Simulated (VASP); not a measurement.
**MnZnGe₂N₄: geometry relaxation (part 1 of 5)**

MnZnGe₂N₄ (P2₁, 16 atoms in the cell), computed with Kohn-Sham DFT of a periodic cell, PBE, VASP PAW PBE potentials, recommended (VASP 6.6.1).

The structure was built on a prototype by a generator; it need not be a known phase. The run did not end well.

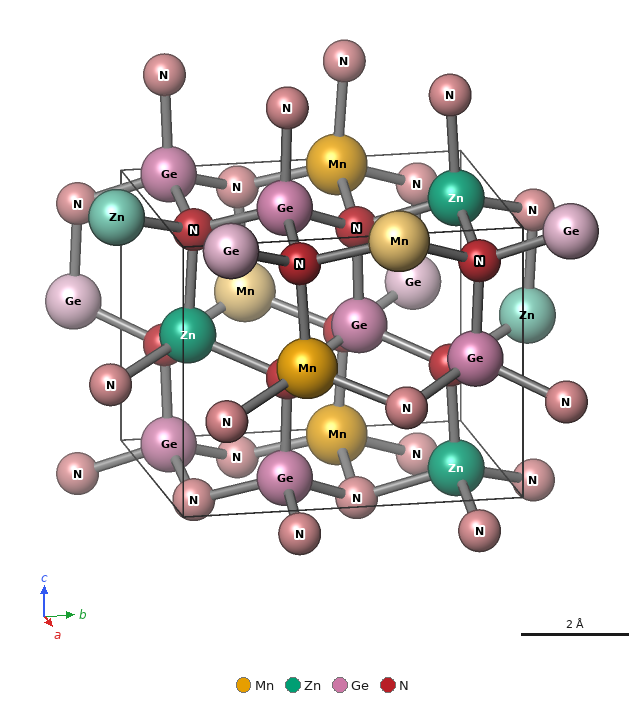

*The input geometry (ball-and-stick view of the cell of the calculation, seen slightly off an axis; neighbours outside the cell are drawn fainter). An atom can appear more than once, as a periodic image.*

## INCAR
```
SYSTEM = MnZnGe2N4
PREC     = Accurate       ! precision mode
ENCUT    = 600            ! plane-wave cutoff, eV
EDIFF    = 1E-6           ! SCF threshold, eV
ISMEAR   = 0              ! smearing method
SIGMA    = 0.03           ! smearing width, eV
LREAL    = .FALSE.        ! projectors in reciprocal space
LASPH    = .TRUE.         ! aspherical terms in the spheres
NELM     = 150            ! most SCF steps
ALGO     = Normal         ! electronic algorithm
ISIF     = 3              ! what is computed and relaxed
LWAVE    = .FALSE.        ! write WAVECAR
LCHARG   = .FALSE.        ! write CHGCAR
ISPIN    = 2              ! spin polarisation
MAGMOM   = 4 4 0 0 0 0 0 0 0 0 0 0 0 0 0 0 ! initial moments
LORBIT   = 11             ! projections on sites
LMAXMIX  = 4              ! l up to which the mixer works
GGA      = PE             ! functional
IBRION   = 2              ! ionic algorithm
NSW      = 90             ! ionic steps
EDIFFG   = -0.01          ! ionic threshold
AMIX     = 0.2          
BMIX     = 1E-4         
AMIX_MAG = 0.8          
BMIX_MAG = 1E-4         
LUSENCCL = .FALSE.
```

## KPOINTS
```
Automatic mesh
0
G
  6 4 6
  0 0 0
```

## POSCAR
```
MnZnGe2N4
1.0
    5.5303610100      0.0000000000      0.0000000000
    0.0000000000      6.5311799200      0.0000000000
    0.0000000000      0.0000000000      5.2667207700
Mn Zn Ge N
2 2 4 8
Direct
    0.0830000000      0.6200000000      0.0000000000
    0.9170000000      0.3800000000      0.5000000000
    0.4170000000      0.1200000000      0.5000000000
    0.5830000000      0.8800000000      0.0000000000
    0.0830000000      0.1250000000      0.0000000000
    0.9170000000      0.8750000000      0.5000000000
    0.4170000000      0.6250000000      0.5000000000
    0.5830000000      0.3750000000      0.0000000000
    0.0700000000      0.1150000000      0.3650000000
    0.9300000000      0.8850000000      0.8650000000
    0.4300000000      0.6150000000      0.8650000000
    0.5700000000      0.3850000000      0.3650000000
    0.0950000000      0.6400000000      0.3850000000
    0.9050000000      0.3600000000      0.8850000000
    0.4050000000      0.1400000000      0.8850000000
    0.5950000000      0.8600000000      0.3850000000
```

Launched with:
```bash
cat potpaw_PBE.64/Mn_pv/POTCAR potpaw_PBE.64/Zn/POTCAR potpaw_PBE.64/Ge_d/POTCAR potpaw_PBE.64/N/POTCAR > POTCAR
mpirun -np 1 vasp_std > vasp.out
```

## OSZICAR
```
N       E                     dE             d eps       ncg     rms          rms(c)
DAV:   1     0.234966164359E+04    0.23497E+04   -0.68454E+04 26831   0.401E+03
DAV:   2     0.486718819308E+03   -0.18629E+04   -0.17360E+04 20384   0.123E+03
DAV:   3    -0.394910929072E+02   -0.52621E+03   -0.48587E+03 21013   0.336E+02
DAV:   4    -0.119505240438E+03   -0.80014E+02   -0.77904E+02 24073   0.133E+02
DAV:   5    -0.124353056311E+03   -0.48478E+01   -0.47424E+01 24632   0.344E+01    0.336E+01
DAV:   6    -0.108986325886E+03    0.15367E+02   -0.56316E+01 29648   0.433E+01    0.301E+01
DAV:   7    -0.107204098350E+03    0.17822E+01   -0.14088E+01 30328   0.262E+01    0.194E+01
DAV:   8    -0.106632295413E+03    0.57180E+00   -0.51467E+00 29144   0.119E+01    0.130E+01
DAV:   9    -0.106598434011E+03    0.33861E-01   -0.11223E+00 25744   0.677E+00    0.664E+00
DAV:  10    -0.106553833865E+03    0.44600E-01   -0.16190E-01 29824   0.510E+00    0.176E+00
DAV:  11    -0.106549154796E+03    0.46791E-02   -0.44580E-02 24168   0.126E+00    0.500E-01
DAV:  12    -0.106549139600E+03    0.15196E-04   -0.16395E-02 29376   0.977E-01    0.285E-01
DAV:  13    -0.106548938928E+03    0.20067E-03   -0.26927E-03 27128   0.400E-01    0.212E-01
DAV:  14    -0.106548965914E+03   -0.26986E-04   -0.95772E-04 28776   0.210E-01    0.105E-01
DAV:  15    -0.106548997863E+03   -0.31949E-04   -0.29862E-04 26424   0.970E-02    0.425E-02
DAV:  16    -0.106549002005E+03   -0.41417E-05   -0.10385E-04 28360   0.854E-02    0.183E-02
DAV:  17    -0.106549000491E+03    0.15141E-05   -0.22620E-05 27112   0.496E-02    0.821E-03
DAV:  18    -0.106549001528E+03   -0.10365E-05   -0.45330E-06 21936   0.202E-02    0.398E-03
DAV:  19    -0.106549001482E+03    0.45449E-07   -0.14252E-06 11984   0.137E-02
   1 F= -.10654900E+03 E0= -.10654895E+03  d E =-.106549E+03  mag=    10.0001
       N       E                     dE             d eps       ncg     rms          rms(c)
DAV:   1    -0.106520948518E+03    0.28053E-01   -0.83433E+01 22288   0.493E+01    0.368E+00
DAV:   2    -0.106870463164E+03   -0.34951E+00   -0.40395E+00 22912   0.112E+01    0.256E+00
DAV:   3    -0.106839444563E+03    0.31019E-01   -0.16424E-01 27616   0.255E+00    0.179E+00
DAV:   4    -0.106805415289E+03    0.34029E-01   -0.60657E-02 28496   0.172E+00    0.119E+00
DAV:   5    -0.106797785205E+03    0.76301E-02   -0.26996E-02 28648   0.111E+00    0.704E-01
DAV:   6    -0.106796830776E+03    0.95443E-03   -0.79048E-03 28456   0.485E-01    0.294E-01
DAV:   7    -0.106796631424E+03    0.19935E-03   -0.14992E-03 23128   0.283E-01    0.110E-01
DAV:   8    -0.106796561699E+03    0.69725E-04   -0.55691E-04 27048   0.144E-01    0.534E-02
DAV:   9    -0.106796560820E+03    0.87897E-06   -0.78611E-05 23664   0.484E-02    0.320E-02
DAV:  10    -0.106796558630E+03    0.21900E-05   -0.23542E-05 28928   0.308E-02    0.132E-02
DAV:  11    -0.106796558784E+03   -0.15411E-06   -0.62942E-06 19648   0.149E-02
   2 F= -.10679656E+03 E0= -.10679656E+03  d E =-.247557E+00  mag=    10.0000
       N       E                     dE             d eps       ncg     rms          rms(c)
DAV:   1    -0.106792066631E+03    0.44920E-02   -0.34887E+00 21004   0.982E+00    0.758E-01
DAV:   2    -0.106806697057E+03   -0.14630E-01   -0.17133E-01 22848   0.225E+00    0.510E-01
DAV:   3    -0.106805350024E+03    0.13470E-02   -0.73693E-03 28434   0.531E-01    0.345E-01
DAV:   4    -0.106804046241E+03    0.13038E-02   -0.21799E-03 28504   0.348E-01    0.237E-01
DAV:   5    -0.106803686280E+03    0.35996E-03   -0.11720E-03 28752   0.246E-01    0.135E-01
DAV:   6    -0.106803659302E+03    0.26978E-04   -0.39335E-04 24616   0.101E-01    0.552E-02
DAV:   7    -0.106803648741E+03    0.10560E-04   -0.52382E-05 24424   0.529E-02    0.220E-02
DAV:   8    -0.106803645679E+03    0.30625E-05   -0.16963E-05 26696   0.252E-02    0.107E-02
DAV:   9    -0.106803645601E+03    0.77873E-07   -0.30885E-06 14272   0.103E-02
   3 F= -.10680365E+03 E0= -.10680365E+03  d E =-.254644E+00  mag=    10.0000
       N       E                     dE             d eps       ncg     rms          rms(c)
DAV:   1    -0.106789676143E+03    0.13970E-01   -0.26769E+01 20672   0.268E+01    0.276E+00
DAV:   2    -0.106925766121E+03   -0.13609E+00   -0.18114E+00 23456   0.765E+00    0.197E+00
DAV:   3    -0.106886976113E+03    0.38790E-01   -0.62646E-02 26912   0.147E+00    0.139E+00
DAV:   4    -0.106848095920E+03    0.38880E-01   -0.42988E-02 28764   0.148E+00    0.557E-01
DAV:   5    -0.106846779398E+03    0.13165E-02   -0.25879E-02 24654   0.906E-01    0.287E-01
DAV:   6    -0.106846543028E+03    0.23637E-03   -0.39468E-03 23848   0.396E-01    0.174E-01
DAV:   7    -0.106846266949E+03    0.27608E-03   -0.50674E-04 25912   0.170E-01    0.942E-02
DAV:   8    -0.106846238268E+03    0.28681E-04   -0.38550E-04 26744   0.931E-02    0.434E-02
DAV:   9    -0.106846243149E+03   -0.48803E-05   -0.92716E-05 23536   0.514E-02    0.269E-02
DAV:  10    -0.106846243999E+03   -0.85005E-06   -0.84630E-06 23304   0.199E-02
   4 F= -.10684624E+03 E0= -.10684624E+03  d E =-.425984E-01  mag=    10.0000
       N       E                     dE             d eps       ncg     rms          rms(c)
DAV:   1    -0.106847104849E+03   -0.86170E-03   -0.12465E+00 20704   0.581E+00    0.597E-01
DAV:   2    -0.106853554810E+03   -0.64500E-02   -0.85771E-02 23520   0.174E+00    0.422E-01
DAV:   3    -0.106851787334E+03    0.17675E-02   -0.31926E-03 27061   0.334E-01    0.300E-01
DAV:   4    -0.106849990866E+03    0.17965E-02   -0.17028E-03 28564   0.321E-01    0.126E-01
DAV:   5    -0.106849897124E+03    0.93742E-04   -0.12913E-03 24620   0.199E-01    0.590E-02
DAV:   6    -0.106849890496E+03    0.66284E-05   -0.21897E-04 23328   0.927E-02    0.370E-02
DAV:   7    -0.106849878441E+03    0.12055E-04   -0.24468E-05 27088   0.468E-02    0.192E-02
DAV:   8    -0.106849878234E+03    0.20764E-06   -0.15502E-05 23096   0.248E-02    0.933E-03
DAV:   9    -0.106849878523E+03   -0.28929E-06   -0.39926E-06 16608   0.134E-02
   5 F= -.10684988E+03 E0= -.10684988E+03  d E =-.462329E-01  mag=    10.0000
       N       E                     dE             d eps       ncg     rms          rms(c)
DAV:   1    -0.106840386304E+03    0.94919E-02   -0.35049E+00 24120   0.119E+01    0.803E-01
DAV:   2    -0.106862238965E+03   -0.21853E-01   -0.21394E-01 22521   0.231E+00    0.405E-01
DAV:   3    -0.106862114393E+03    0.12457E-03   -0.88481E-03 28927   0.440E-01    0.275E-01
DAV:   4    -0.106861030419E+03    0.10840E-02   -0.10043E-03 27605   0.240E-01    0.142E-01
DAV:   5    -0.106860826030E+03    0.20439E-03   -0.82379E-04 25137   0.168E-01    0.453E-02
DAV:   6    -0.106860835308E+03   -0.92774E-05   -0.21771E-04 22576   0.924E-02    0.289E-02
DAV:   7    -0.106860829091E+03    0.62166E-05   -0.15359E-05 26032   0.271E-02    0.166E-02
DAV:   8    -0.106860828429E+03    0.66275E-06   -0.78477E-06 21256   0.174E-02
   6 F= -.10686083E+03 E0= -.10686083E+03  d E =-.109499E-01  mag=    10.0000
       N       E                     dE             d eps       ncg     rms          rms(c)
DAV:   1    -0.106852704713E+03    0.81244E-02   -0.17977E+00 24131   0.850E+00    0.574E-01
DAV:   2    -0.106863884706E+03   -0.11180E-01   -0.10950E-01 22572   0.165E+00    0.290E-01
DAV:   3    -0.106863812472E+03    0.72234E-04   -0.44794E-03 28878   0.316E-01    0.197E-01
DAV:   4    -0.106863255668E+03    0.55680E-03   -0.53153E-04 28112   0.176E-01    0.101E-01
```

## Parts of OUTCAR
```
SYSTEM = MnZnGe2N4
   PREC = Accurate
   ENCUT = 600
   EDIFF = 1E-6
   ISMEAR = 0
   LREAL = .FALSE.
   LASPH = .TRUE.
   NELM = 150
   ISIF = 3
   ISPIN = 2
   LORBIT = 11
   GGA = PE
   IBRION = 2
   NSW = 90
   EDIFFG = -0.01
   AMIX = 0.2
   AMIX_MAG = 0.8

 ion  position               nearest neighbor table
   1  0.083  0.620  0.000-  13 2.03  11 2.05  10 2.05  14 2.05
   2  0.917  0.380  0.500-  14 2.03  12 2.05   9 2.05  13 2.05
   3  0.417  0.120  0.500-  15 2.03   9 2.05  12 2.05  16 2.05
   4  0.583  0.880  0.000-  16 2.03  10 2.05  11 2.05  15 2.05
   5  0.083  0.125  0.000-  15 1.88  10 1.92  14 1.92   9 1.92
   6  0.917  0.875  0.500-  16 1.88   9 1.92  13 1.92  10 1.92
   7  0.417  0.625  0.500-  13 1.88  12 1.92  16 1.92  11 1.92
   8  0.583  0.375  0.000-  14 1.88  11 1.92  15 1.92  12 1.92
   9  0.070  0.115  0.365-   6 1.92   5 1.92   3 2.05   2 2.05
  10  0.930  0.885  0.865-   5 1.92   6 1.92   4 2.05   1 2.05
  11  0.430  0.615  0.865-   8 1.92   7 1.92   1 2.05   4 2.05
  12  0.570  0.385  0.365-   7 1.92   8 1.92   2 2.05   3 2.05
  13  0.095  0.640  0.385-   7 1.88   6 1.92   1 2.03   2 2.05
  14  0.905  0.360  0.885-   8 1.88   5 1.92   2 2.03   1 2.05
  15  0.405  0.140  0.885-   5 1.88   8 1.92   3 2.03   4 2.05
  16  0.595  0.860  0.385-   6 1.88   7 1.92   4 2.03   3 2.05

  LATTYP: Found a simple orthorhombic cell.
 ALAT       =     5.2667207700
 B/A-ratio  =     1.0500577592
 C/A-ratio  =     1.2400847140

  Lattice vectors:

 A1 = (   0.0000000000,   0.0000000000,   5.2667207700)
 A2 = (   5.5303610100,   0.0000000000,   0.0000000000)
 A3 = (   0.0000000000,   6.5311799200,   0.0000000000)

Analysis of symmetry for initial positions (statically):
=====================================================================
 Subroutine PRICEL returns:
 Original cell was already a primitive cell.

 Routine SETGRP: Setting up the symmetry group for a
 simple orthorhombic supercell.

 Subroutine GETGRP returns: Found  2 space group operations
 (whereof  1 operations were pure point group operations)
 out of a pool of  8 trial point group operations.

The static configuration has the point symmetry C_1 .
 The point group associated with its full space group is C_2 .

Analysis of symmetry for dynamics (positions and initial velocities):
=====================================================================
 Subroutine PRICEL returns:
 Original cell was already a primitive cell.

 Routine SETGRP: Setting up the symmetry group for a
 simple orthorhombic supercell.

 Subroutine GETGRP returns: Found  2 space group operations
 (whereof  1 operations were pure point group operations)
 out of a pool of  8 trial point group operations.

The dynamic configuration has the point symmetry C_1 .
 The point group associated with its full space group is C_2 .

Analysis of structural, dynamic, and magnetic symmetry:
=====================================================================
 Subroutine PRICEL returns:
 Original cell was already a primitive cell.

 Routine SETGRP: Setting up the symmetry group for a
 simple orthorhombic supercell.

 Subroutine GETGRP returns: Found  2 space group operations
 (whereof  1 operations were pure point group operations)
 out of a pool of  8 trial point group operations.

The overall configuration has the point symmetry C_1 .
 The point group associated with its full space group is C_2 .

 Subroutine INISYM returns: Found  2 space group operations
 (whereof  1 operations are pure point group operations),
 and found     1 'primitive' translations

----------------------------------------------------------------------------------------

                                     Primitive cell

  volume of cell :     190.2328

  direct lattice vectors                    reciprocal lattice vectors
     5.530361010  0.000000000  0.000000000     0.180820022  0.000000000  0.000000000
     0.000000000  6.531179920  0.000000000     0.000000000  0.153111691  0.000000000
     0.000000000  0.000000000  5.266720770     0.000000000  0.000000000  0.189871467

  length of vectors
     5.530361010  6.531179920  5.266720770     0.180820022  0.153111691  0.189871467

  position of ions in fractional coordinates (direct lattice)
     0.083000000  0.620000000  0.000000000
     0.917000000  0.380000000  0.500000000
     0.417000000  0.120000000  0.500000000
     0.583000000  0.880000000  0.000000000
     0.083000000  0.125000000  0.000000000
     0.917000000  0.875000000  0.500000000
     0.417000000  0.625000000  0.500000000
     0.583000000  0.375000000  0.000000000
     0.070000000  0.115000000  0.365000000
     0.930000000  0.885000000  0.865000000
     0.430000000  0.615000000  0.865000000
     0.570000000  0.385000000  0.365000000
     0.095000000  0.640000000  0.385000000
     0.905000000  0.360000000  0.885000000
     0.405000000  0.140000000  0.885000000
     0.595000000  0.860000000  0.385000000

  ion indices of the primitive-cell ions
   primitive index   ion index
                 1           1
                 2           2
                 3           3
                 4           4
                 5           5
                 6           6
                 7           7
                 8           8
                 9           9
                10          10
                11          11
                12          12
                13          13
                14          14
                15          15
                16          16

----------------------------------------------------------------------------------------

 KPOINTS: Automatic mesh

Automatic generation of k-mesh.
 Grid dimensions read from file:
 generate k-points for:    6    4    6

 Generating k-lattice:

  Cartesian coordinates                     Fractional coordinates (reciprocal lattice)
     0.030136670  0.000000000  0.000000000     0.166666667  0.000000000  0.000000000
     0.000000000  0.038277923  0.000000000     0.000000000  0.250000000  0.000000000
     0.000000000  0.000000000  0.031645245     0.000000000  0.000000000  0.166666667

  Length of vectors
     0.030136670  0.038277923  0.031645245

  Shift w.r.t. Gamma in fractional coordinates (k-lattice)
     0.000000000  0.000000000  0.000000000

 Subroutine IBZKPT returns following result:
 ===========================================

 Found     56 irreducible k-points:

 Following reciprocal coordinates:
            Coordinates               Weight
  0.000000  0.000000  0.000000      1.000000
  0.166667  0.000000  0.000000      2.000000
  0.333333  0.000000  0.000000      2.000000
  0.500000  0.000000  0.000000      1.000000
  0.000000  0.250000  0.000000      2.000000
  0.166667  0.250000  0.000000      2.000000
  0.166667 -0.250000  0.000000      2.000000
  0.333333  0.250000  0.000000      2.000000
  0.333333 -0.250000  0.000000      2.000000
  0.500000  0.250000  0.000000      2.000000
  0.000000  0.500000  0.000000      1.000000
  0.166667  0.500000  0.000000      2.000000
  0.333333  0.500000  0.000000      2.000000
  0.500000  0.500000  0.000000      1.000000
  0.000000  0.000000  0.166667      2.000000
  0.166667  0.000000  0.166667      4.000000
  0.333333  0.000000  0.166667      4.000000
  0.500000  0.000000  0.166667      2.000000
  0.000000  0.250000  0.166667      4.000000
  0.166667  0.250000  0.166667      4.000000
  0.166667 -0.250000 -0.166667      4.000000
  0.333333  0.250000  0.166667      4.000000
  0.333333 -0.250000 -0.166667      4.000000
  0.500000  0.250000  0.166667      4.000000
 [... further k-points ...]
```

Time and hardware: the PBE cell relaxation behind this (16 atoms in its input) was stopped at its time limit after 2.5 h of wall time on one NVIDIA H100 GPU, with one MPI rank of AMD EPYC 7R13 (Zen 3). The host and GPU were shared with other jobs, which can slow a run.
